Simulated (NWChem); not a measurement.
## Run report: BH$_{3}$O$_{2}$, polarizability calculation

- system: BH$_{3}$O$_{2}$
- method: SVWN5/def2-SVP, RKS (NWChem 7.3.0)

The geometry comes from this level: PBE0-D4/def2-TZVP.

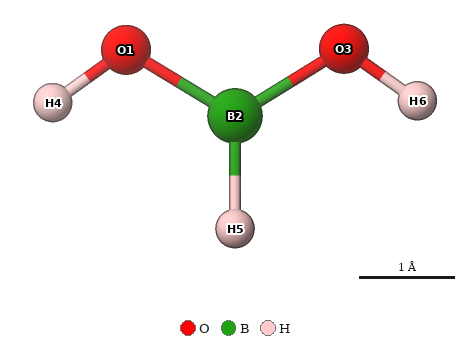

Fig. 1: The structure (ball-and-stick view, seen at a tilt; atoms are numbered from 1 in the order of the input). Bond lengths as drawn: B–H 1.20 Å, B–O 1.36 Å and H–O 0.96 Å.

## The input
```
start sp
memory stack 880 mb heap 220 mb global 1100 mb

geometry units atomic noautosym nocenter noautoz
  O  -2.22269587 -0.99116135 -0.47583304
  B   0.09354144  0.05310130 -0.13776103
  O   1.09717499 -0.10166727  2.21570388
  H  -2.82457364 -0.81919628 -2.17431888
  H   1.20526732  1.06882910 -1.84456167
  H   2.73103220  0.66915202  2.32965437
end

basis "ao basis" spherical bse
  O library def2-SVP
  B library def2-SVP
  H library def2-SVP
end

dft
  xc slater vwn_5
  grid fine
  convergence energy 1e-08
  maxiter 100
  mulliken
  print low
end

property
  response 1 0
end

task dft property
```

Hardware: 1 thread of Intel Xeon (Sapphire Rapids), 16 GiB of memory available, shared host.

Command:
```bash
nwchem sp.nw > sp.out
```

## Log
```
Northwest Computational Chemistry Package (NWChem) 7.3.0
             --------------------------------------------------------

           Job information
           ---------------

    nwchem branch   = 7.3.0
    use scalapack   = T
    input           = sp.nw
    prefix          = sp.
    data base       = ./sp.db
    status          = startup
    nproc           =        1

           Memory information
           ------------------

    heap     =     28835834 doubles =      220.0 Mbytes
    stack    =    115343359 doubles =      880.0 Mbytes
    global   =    144179200 doubles =     1100.0 Mbytes (distinct from heap & stack)
    total    =    288358393 doubles =     2200.0 Mbytes
    verify   = yes
    hardfail = no

           Directory information
           ---------------------

  0 permanent = .
  0 scratch   = .

                                NWChem Input Module
                                -------------------

                             Geometry "geometry" -> ""
                             -------------------------

 Output coordinates in a.u. (scale by  1.000000000 to convert to a.u.)

  No.       Tag          Charge          X              Y              Z
 ---- ---------------- ---------- -------------- -------------- --------------
    1 O                    8.0000    -2.22269587    -0.99116135    -0.47583304
    2 B                    5.0000     0.09354144     0.05310130    -0.13776103
    3 O                    8.0000     1.09717499    -0.10166727     2.21570388
    4 H                    1.0000    -2.82457364    -0.81919628    -2.17431888
    5 H                    1.0000     1.20526732     1.06882910    -1.84456167
    6 H                    1.0000     2.73103220     0.66915202     2.32965437

      Atomic Mass
      -----------

      O                 15.994910
      B                 11.009310
      H                  1.007825

 Effective nuclear repulsion energy (a.u.)      66.7052445688

            Nuclear Dipole moment (a.u.)
            ----------------------------
        X                 Y               Z
 ---------------- ---------------- ----------------
    -7.4247339600    -7.5583376200    11.5409353900

            XYZ format geometry
            -------------------
     6
 geometry
 O                    -1.17620009    -0.52450004    -0.25180002
 B                     0.04950000     0.02810000    -0.07290000
 O                     0.58060004    -0.05380001     1.17250008
 H                    -1.49470011    -0.43350003    -1.15060008
 H                     0.63780004     0.56560004    -0.97610007
 H                     1.44520011     0.35410003     1.23280009

 ==============================================================================
                                internuclear distances
 ------------------------------------------------------------------------------
       center one      |      center two      | atomic units |       a.u.
 ------------------------------------------------------------------------------
    2 B                |   1 O                |     2.56315  |     2.56315
    3 O                |   2 B                |     2.56321  |     2.56321
    4 H                |   1 O                |     1.81016  |     1.81016
    5 H                |   2 B                |     2.27614  |     2.27614
    6 H                |   3 O                |     1.81015  |     1.81015
 ------------------------------------------------------------------------------
                         number of included internuclear distances:          5
 ==============================================================================

 ==============================================================================
                                 internuclear angles
 ------------------------------------------------------------------------------
        center 1       |       center 2       |       center 3       |  degrees
 ------------------------------------------------------------------------------
    2 B                |   1 O                |   4 H                |   112.68
    1 O                |   2 B                |   3 O                |   116.77
    1 O                |   2 B                |   5 H                |   121.62
    3 O                |   2 B                |   5 H                |   121.61
    2 B                |   3 O                |   6 H                |   112.68
 ------------------------------------------------------------------------------
                            number of included internuclear angles:          5
 ==============================================================================

                      Basis "ao basis" -> "" (spherical)
                      -----
  [basis functions not shown]

 Summary of "ao basis" -> "" (spherical)
 ------------------------------------------------------------------------------
       Tag                 Description            Shells   Functions and Types
 ---------------- ------------------------------  ------  ---------------------
 O                          def2-SVP                 6       14   3s2p1d
 B                          def2-SVP                 6       14   3s2p1d
 H                          def2-SVP                 3        5   2s1p

                              NWChem Property Module
                              ----------------------

                                 NWChem DFT Module
                                 -----------------

  Caching 1-el integrals
   Time after variat. SCF:      0.1

     ---------------------------------------------
      Total Density - Mulliken Population Analysis
     ---------------------------------------------

    Atom       Charge   Shell Charges
 -----------   ------   -------------------------------------------------------
    1 O    8     8.52   1.99  1.10  0.56  3.09  1.76  0.01
    2 B    5     4.55   1.99  0.81  0.17  1.17  0.22  0.17
    3 O    8     8.52   1.99  1.10  0.56  3.09  1.76  0.01
    4 H    1     0.66   0.53  0.07  0.06
    5 H    1     1.09   0.71  0.37  0.01
    6 H    1     0.66   0.53  0.07  0.06
   Time prior to 1st pass:      0.1

           Memory utilization after 1st SCF pass:
           Heap Space remaining (MW):        0.00                  54
          Stack Space remaining (MW):      115.34           115342884

   convergence    iter        energy       DeltaE   RMS-Dens  Diis-err    time
 ---------------- ----- ----------------- --------- --------- ---------  ------
 d= 0,ls=0.0,diis     1   -175.6000759080 -2.42D+02  2.79D-02  1.02D+00     0.4
 d= 0,ls=0.0,diis     2   -175.4258031741  1.74D-01  1.82D-02  2.79D+00     0.6
 d= 0,ls=0.0,diis     3   -175.6914580357 -2.66D-01  2.29D-03  6.26D-02     0.8
 d= 0,ls=0.0,diis     4   -175.6971106120 -5.65D-03  3.85D-04  1.32D-03     1.0
 d= 0,ls=0.0,diis     5   -175.6972410402 -1.30D-04  5.10D-05  4.50D-06     1.2
 d= 0,ls=0.0,diis     6   -175.6972414654 -4.25D-07  2.10D-05  1.81D-06     1.4
 d= 0,ls=0.0,diis     7   -175.6972417077 -2.42D-07  2.79D-06  4.36D-08     1.6
 d= 0,ls=0.0,diis     8   -175.6972417095 -1.80D-09  1.49D-06  2.67D-08     1.8

         Total DFT energy =     -175.697241709501
      One electron energy =     -374.262399811668
           Coulomb energy =      152.861294028557
    Exchange-Corr. energy =      -21.001380495218
 Nuclear repulsion energy =       66.705244568828

 Numeric. integr. density =       23.999999843464

     Total iterative time =      1.7s

     ---------------------------------------------
      Total Density - Mulliken Population Analysis
     ---------------------------------------------

    Atom       Charge   Shell Charges
 -----------   ------   -------------------------------------------------------
    1 O    8     8.09   1.99  1.06  0.57  2.91  1.56  0.01
    2 B    5     5.12   1.98  0.77  0.14  1.66  0.40  0.18
    3 O    8     8.09   1.99  1.06  0.57  2.91  1.56  0.01
    4 H    1     0.80   0.67  0.06  0.07
    5 H    1     1.09   0.71  0.36  0.01
    6 H    1     0.80   0.67  0.06  0.07

     -------------------------------------------
      Total Density - Lowdin Population Analysis
     -------------------------------------------

    Atom       Charge   Shell Charges
 -----------   ------   -------------------------------------------------------
    1 O    8     7.95   1.97  0.83  0.56  2.71  1.86  0.02
    2 B    5     5.25   1.96  0.50  0.27  1.48  0.64  0.40
    3 O    8     7.95   1.97  0.83  0.56  2.71  1.86  0.02
    4 H    1     0.89   0.55  0.17  0.18
    5 H    1     1.06   0.63  0.40  0.03
    6 H    1     0.89   0.55  0.17  0.18
 *** CALLING NEW AORESP DRIVER FOR CLOSED AND OPEN SHELLS ***
 Entering AOResponse driver routine

          ****************
          *** RESPONSE ***
          ****************

          -----------------------------------------------
          Solving response equations for perturbing field
          -----------------------------------------------

 number of frequencies:     1
 frequency in a.u.:  0.0000000E+00
 Perturbing field: electric
 Using El. Dipole Length Gauge

 Setting up CPKS with frequency omega =      0.00000000 a.u.

 STATIC response

                                NWChem CPHF Module
                                ------------------

  scftype          =     RHF
  nclosed          =       12
  nopen            =        0
  variables        =      540
  # of vectors     =        3
  tolerance        = 0.10D-03
  level shift      = 0.00D+00
  max iterations   =       50
  max subspace     =       30

 SCF residual:    2.4677553787835055E-005

Iterative solution of linear equations
  No. of variables      540
  No. of equations        3
  Maximum subspace       30
        Iterations       50
       Convergence  1.0D-04
        Start time      2.1

   iter   nsub   residual    time
   ----  ------  --------  ---------
     1      3    3.83D+00       2.6
     2      6    2.18D+00       3.0
     3      9    1.54D-01       3.5
     4     12    3.13D-02       4.0
     5     15    4.00D-03       4.5
     6     18    5.10D-04       5.1
     7     21    3.85D-05       5.5

 Electric Dipole Response Matrix (nonzero elements):

              1        2        3
    1   22.2794   3.2362   4.0260
    2    3.2362  15.0904  -0.2509
    3    4.0260  -0.2509  21.5271

 ------------------------------------------
 average:        19.63228 + I       0.00000

 DFT Linear Response polarizability / au
 Frequency  =       0.0000000 / au
 Wavelength = -999999.0000000 / nm
              X              Y              Z
 -----------------------------------------------
 X      22.2793634      3.2361720      4.0259880
 Y       3.2361725     15.0903762     -0.2508872
 Z       4.0259878     -0.2508867     21.5271138
 -----------------------------------------------
 Eigenvalues =      26.4102587     13.4322834     19.0543113
 Isotropic   =      19.6322845
 Anisotropic =      11.2726440
 -----------------------------------------------

 Magnetic Dipole Response Matrix (nonzero elements):
 Optical rotation tensor Beta

 *** static G'=0. Use GPRIME input with finite omega
 *** or better ORBETA without GPRIME for small or zero freq.

 zero matrix

 ------------------------------------------
 average:         0.00000 + I       0.00000

 Exiting AOResponse driver routine

 Task  times  cpu:        5.5s     wall:        5.5s
 Total times  cpu:        5.6s     wall:        5.6s
```

## Results in brief

```tsv
quantity	value
outcome	converged
total energy	−175.697242 hartree
wall time	6.3 s
peak memory	0.11 GiB
```
